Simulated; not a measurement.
# Ca3SiN2: what a guessed cell relaxes into

Aim: relax a trial structure of Ca3SiN2 and see where it ends.

Program: an electronic-structure code. Level of theory: DFT PBE, scalar-relativistic, plane waves, PAW. These are calculated values, not measurements.

## 1. The system as given

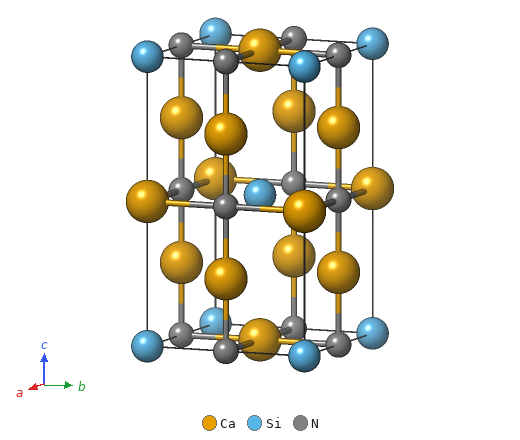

The starting structure, seen slightly off an axis (calcium amber, silicon blue, nitrogen grey). Atoms on the faces are drawn again on the opposite ones. The cell drawn here is the conventional one.

Structure file:

```
CELL_PARAMETERS angstrom
-2.67573 2.67573 4.57507
2.67573 -2.67573 4.57507
2.67573 2.67573 -4.57507
ATOMIC_POSITIONS crystal
Ca 0.75000 0.25000 0.50000
Ca 0.25000 0.75000 0.50000
Ca 0.50000 0.50000 0.00000
Si 0.00000 0.00000 0.00000
N 0.50000 0.00000 0.50000
N 0.00000 0.50000 0.50000
```

The cell is invented: random cell by space group and Wyckoff sites (I4/mmm, No. 139). Lengths come from tabulated atomic sizes and are only a guess.

## 2. A first look at the guess

input.yaml

```yaml
crystal:
  lattice:
    - [-2.67572785, 2.67572785, 4.57506539]
    - [2.67572785, -2.67572785, 4.57506539]
    - [2.67572785, 2.67572785, -4.57506539]
  atoms:
    - { symbol: Ca, position: [0.75, 0.25, 0.5] }
    - { symbol: Ca, position: [0.25, 0.75, 0.5] }
    - { symbol: Ca, position: [0.5, 0.5, 0.0] }
    - { symbol: Si, position: [0.0, 0.0, 0.0] }
    - { symbol: "N", position: [0.5, 0.0, 0.5] }
    - { symbol: "N", position: [0.0, 0.5, 0.5] }
basis:
  ecutwfc: 420
kpoints:
  mp_grid: { grid: [4, 4, 4] }
hamiltonian:
  xc: pbe
scf:
  occupations: { method: gaussian, width: 0.1 }
  lower_state_search: "off"
output:
  forces: true
  stress: true
  eigenvalues: true
```

Started as:

```console
$ dft run input.yaml --threads 1 --pin off --max-ram 2560MiB --backend cpu --events-out ev --progress --plain --runs-dir out
```

Output, shortened:

```text
Warning: RAYON_NUM_THREADS=1 ignored (pool sized by the plan → 1); use --threads N
[...]
Pseudopotentials: kind: paw
Pseudopotential: Ca, paw, valence charge 10, recommended cutoff 420 eV (normal), Ca.paw
Pseudopotential: Si, paw, valence charge 4, recommended cutoff 420 eV (normal), Si.paw
Pseudopotential: N, paw, valence charge 5, recommended cutoff 420 eV (normal), N.paw
Functional definition: PBE
[...]
Crystal: 6 atoms, lattice volume = 131.021 Å³
Basis set: ecut = 420 eV, 2519 PW (Γ), exchange–correlation on 80×80×80 points (8 copies of the dense FFT grid, shifted against one another)
Bands: 28, of which v1, the nominal top of the filled ones, is band 22 counted from 1 (21 counted from 0)
Symmetry: 16 space group operations
[...]
SCF converged after 7 iterations
Free energy (F): -6854.409804 eV
[...]
E sigma→0 (E₀):  -6854.407656 eV
Entropy (-TS):   -0.004298 eV (-0.716 meV/atom)
Fermi energy:    6.480691 eV
[...]
--- Forces (eV/Å), atoms counted from 1 ---
  atom   1  Ca    -0.00000000     0.00000000     0.00000000
  atom   2  Ca     0.00000000     0.00000000     0.00000000
  atom   3  Ca     0.00000000     0.00000000     0.00000000
  atom   4  Si    -0.00000000     0.00000000     0.00000000
  atom   5  N      0.00000000     0.00000000    -0.00000000
  atom   6  N      0.00000000     0.00000000     0.00000000
[...]
--- Stress (GPa, compression-positive) ---
       -8.524698       0.000000       0.000000
        0.000000      -8.524698       0.000000
        0.000000      -0.000000      -0.076699
  P = ⅓ Tr σ = -5.7087 GPa (-57.087 kbar)
--- Band table (eV; the first three rows and the last of 13) ---
[... band rows left out ...]
[...]
```

It took 4.6 s on 1 thread of AMD EPYC (Zen 3), shared host; peak memory 0.4 GiB.

From the probe: pressure -5.7 GPa, largest force 0.00 eV/Å, gap on this mesh none (metal). A guess like this is first relaxed loosely on the coarse mesh.

## 3. Spin check on a coarse mesh

Changes to input.yaml since step 2:

```diff
@@ -10,4 +10,4 @@
     - { symbol: Si, position: [0.0, 0.0, 0.0] }
-    - { symbol: "N", position: [0.5, 0.0, 0.5] }
-    - { symbol: "N", position: [0.0, 0.5, 0.5] }
+    - { symbol: "N", position: [0.5, 0.0, 0.5], spin: 1.0 }
+    - { symbol: "N", position: [0.0, 0.5, 0.5], spin: 1.0 }
 basis:
@@ -25 +25,4 @@
   eigenvalues: true
+  populations: true
+magnetization:
+  spin_polarized: true
```

Started as:

```console
$ dft run input.yaml --threads 1 --pin off --max-ram 2560MiB --backend cpu --events-out ev --progress --plain --runs-dir out
```

Output, shortened:

```text
[...]
SCF converged after 18 iterations
Magnetization: -0.0000 μB (22.0000 up, 22.0000 down)
Absolute magnetization: 0.0000 μB (∫|ρ↑−ρ↓|, with the PAW one-centre terms)
Spin contamination: 0.0000 ħ² per cell (⟨S²⟩ above its minimum at these occupations)
[...]
        0.000000      -0.000000      -0.076675
  P = ⅓ Tr σ = -5.7086 GPa (-57.086 kbar)
--- Band table (eV; the first three rows and the last of 26) ---
[...]
--- Löwdin populations: 6 sites ---
  site symbol       q [e]    m [muB]
     0     Ca      8.5196    -0.0000
     1     Ca      8.5196    -0.0000
     2     Ca      8.5699    -0.0000
     3     Si      4.3905    -0.0000
     4      N      6.4001     0.0000
     5      N      6.4001     0.0000
  spilling = 0.027277 (of n_electrons = 44.000000)
```

Wall time 24 s (1 thread of AMD EPYC (Zen 3), shared host); peak memory 0.44 GiB.

Per atom:

```csv
atom,Löwdin electrons
Ca1,8.52
Ca2,8.52
Ca3,8.57
Si4,4.39
N5,6.40
N6,6.40
```

The Löwdin counts miss 1.20 of the 44 electrons, which the atomic orbitals do not span, so they are no charges.

The same cell is solved with trial moments on N. The largest site moment that stays is 0.00 μB and the cell's total 0.00 μB. The workflow keeps spin only above 0.25 μB on a site, so the next run goes without spin.

(Continued in part 2 of 4.)
